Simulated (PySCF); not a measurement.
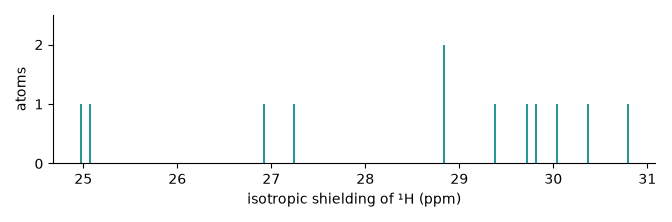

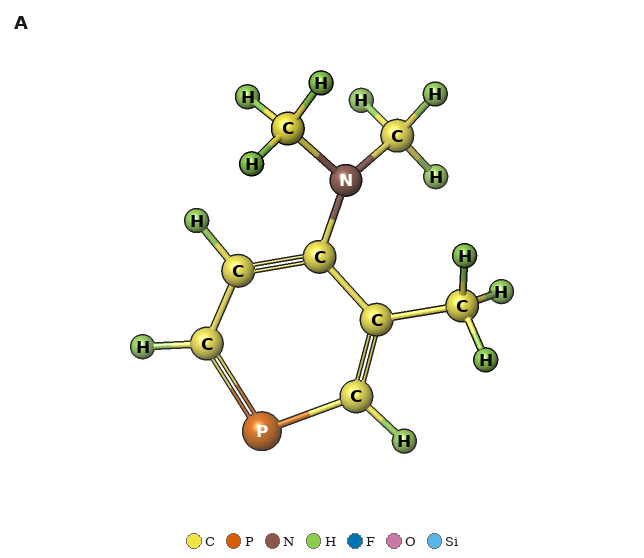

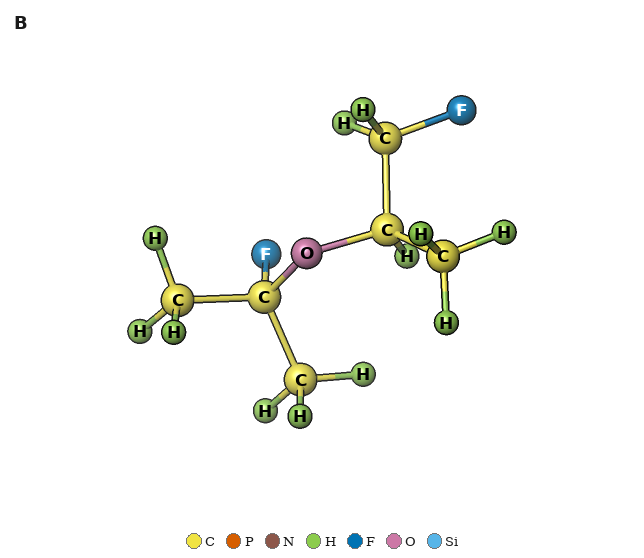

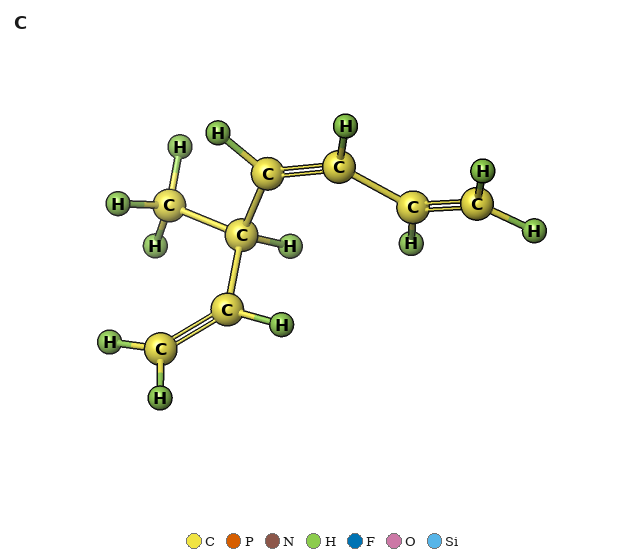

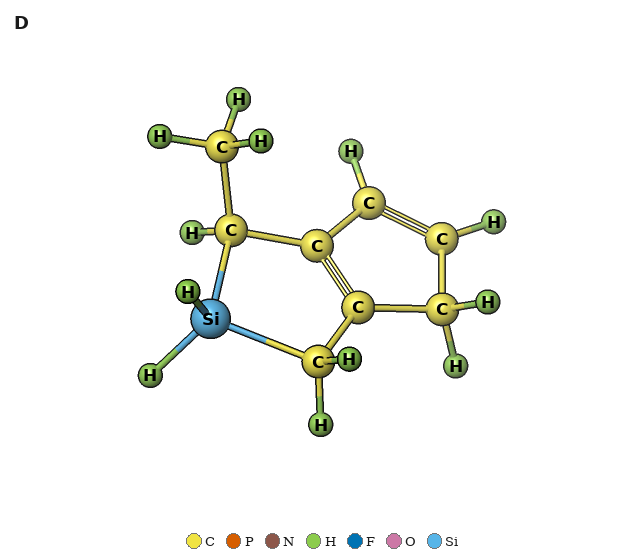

The sticks are computed shieldings of one of the molecules, for one fixed geometry (GFN2-xTB) with near-equal lines merged to their mean. Low shielding means a high chemical shift. Method: GIAO PBE0/pcSseg-1 NMR shielding, non-relativistic, gas phase (PySCF 2.14.0).

**Which molecule gives this pattern?**

D, `C[C@@H]1[SiH2]CC2=C1C=CC2`. Its 12 H atoms give lines at 24.97, 25.07, 26.93, 27.24, 28.84 (2 atoms), 29.38, 29.72, 29.81, 30.04, 30.37, 30.79 ppm.

The geometry is semi-empirical. Around P, Si such bond lengths and angles can be off by a tenth of an ångström or more and by several degrees, and values that hang on the shape move with them.

Cost: 4 timed runs behind this (PBE0/pcSseg-1 NMR shielding; inputs of 20 to 22 atoms) took 47 s to 2.1 min of wall time each, on one thread of Arm Neoverse N1. The hosts were shared with other jobs.
